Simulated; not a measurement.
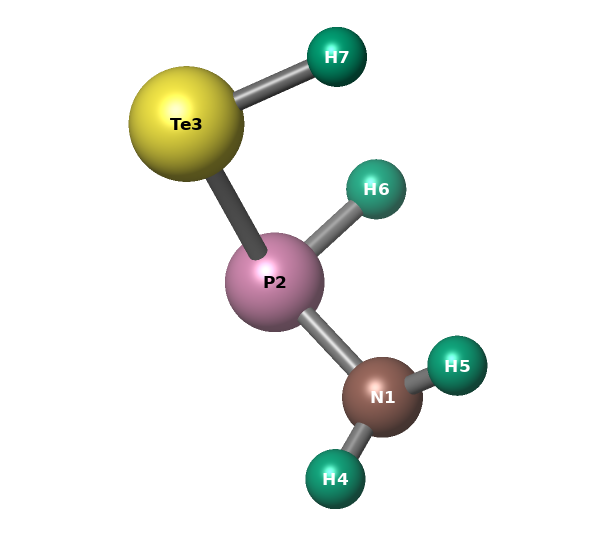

Atoms carry their numbers in the input. Computed geometry: PBE-D4/def2-SVP optimisation. No frequency run is at hand to confirm it as a minimum.

Estimate the angles P2–N1–H4, P2–N1–H5, H4–N1–H5, N1–P2–Te3, N1–P2–H6, Te3–P2–H6, P2–Te3–H7.

```
    angle  degrees
 P2–N1–H4    113.6
 P2–N1–H5    119.7
 H4–N1–H5    110.1
N1–P2–Te3    110.0
 N1–P2–H6     95.9
Te3–P2–H6     92.7
P2–Te3–H7     95.0
```

Time and hardware: the calculation behind this (7 atoms in its input) took 21 s of wall time on 2 threads of Arm Neoverse V2. The host was shared, and the program was a development build.
